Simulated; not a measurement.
# Calculations on C3H6ClN

## 1. Relaxation

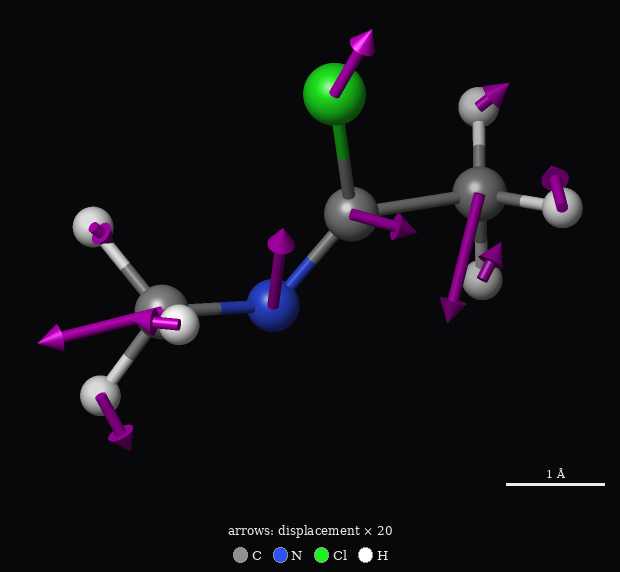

A relaxation of C₃H₆ClN. The starting structure is drawn; purple arrows show the displacements, 20 times their true length. The two geometries are superimposed by the best rigid fit.

A ball-and-stick model, seen from a free direction.

The run was meant to prepare an end point of a later path (torsion) calculation, from a guessed geometry; whether the relaxed structure still is that end point isn't judged here.

Level of theory: RHF/def2-SVP. (no spin polarisation; force threshold 0.015 eV/Å; at most 40 steps)

Question: What did the optimiser do to the structure, and how much energy did it gain?

Answer: Over 6 geometry steps the energy falls by 0.460 eV. Largest force component: 4.9 eV/Å at the start, 0.014 eV/Å at the end. A C atom moves most after the best rigid fit: 0.070 Å. Largest moves by element: C 0.070 Å, N 0.058 Å, Cl 0.046 Å, H 0.037 Å. Among the contacts that change: C–H 1.155 → 1.087 Å, C–H 1.027 → 1.090 Å, C–Cl 1.730 → 1.788 Å, C–C 1.547 → 1.497 Å. Among the angles between lasting bonds that change: H–C–H 115.5° → 107.9°, C–N–C 117.5° → 124.0°, H–C–H 102.8° → 108.7°. Cost: 32 s on 1 thread of Intel(R) Xeon(R) Platinum 8488C (Sapphire Rapids) (shared host), peak memory 0.22 GiB.

## 2. Relaxation

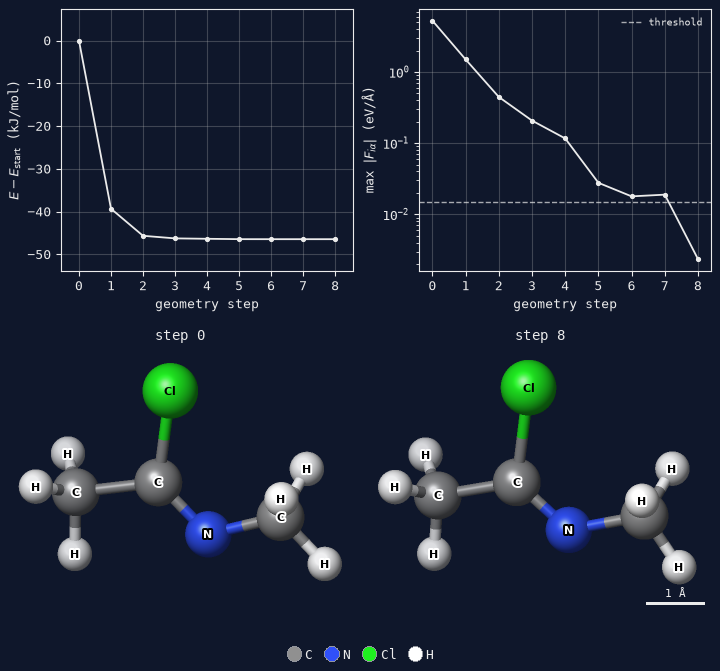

First and last geometry of a relaxation of C3H6ClN, with the history of the run. The picture is a ball-and-stick view, seen at a tilt.

The run was meant to prepare an end point of a later path (torsion) calculation, from a guessed geometry; whether the relaxed structure still is that end point isn't judged here.

Computed with an electronic-structure code, RHF/def2-SVP. (no spin polarisation; force threshold 0.015 eV/Å; at most 40 steps)

Did the run converge, and what did it change?

Answer. It converged. After 8 geometry steps the energy has fallen by 46.5 kJ/mol. Largest force component: 5.3 eV/Å at the start, 0.0024 eV/Å at the end. An H atom moves most after the best rigid fit: 0.11 Å. Largest moves by element: H 0.11 Å, N 0.08 Å, C 0.07 Å, Cl 0.06 Å. Among the contacts that change: C–H 1.155 → 1.087 Å, C–H 1.027 → 1.090 Å, C–Cl 1.730 → 1.788 Å, C–C 1.547 → 1.497 Å. Among the angles between lasting bonds that change: H–C–H 115.5° → 107.9°, C–N–C 117.5° → 124.1°, N–C–H 115.4° → 109.2°.

## 3. Path

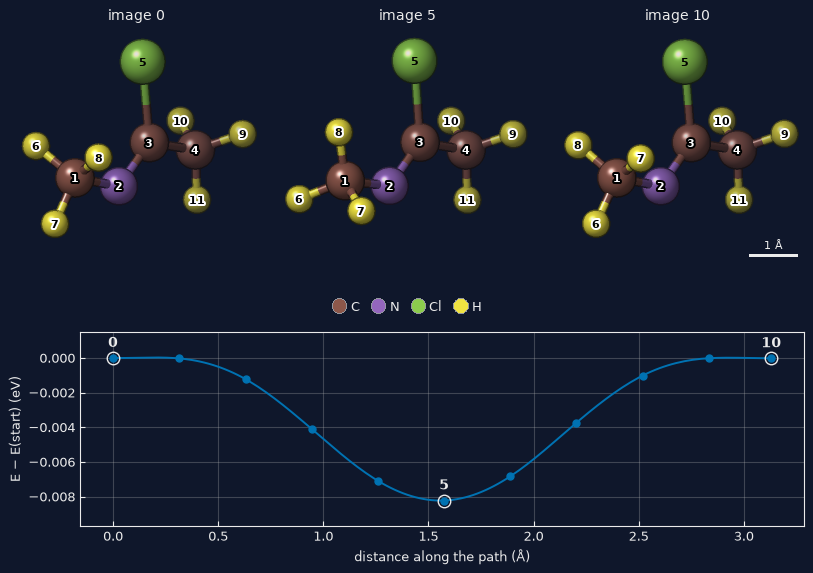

A nudged-elastic-band calculation for C$_{3}$H$_{6}$ClN. Images are numbered from 0 (start) to 10 (end). Style: ball-and-stick. Shown from a free direction.

Method: RHF/def2-SVP. Settings: 9 movable images; climbing image; force threshold 0.05 eV/Å; iteration limit 17; starting path through a guess of the saddle point.

Read off the barrier and say what moves.

The motion is a rotation about the C1–N2 bond by about 120°. No bond forms or breaks between the ends. There is no barrier: the inner images dip to −0.008 eV relative to the start, below both ends (the end lies at 0.000 eV), so the ends aren't minima along this motion. The band converged in 7 iterations. The largest component of the band force went from 5.3 to 0.028 eV/Å.
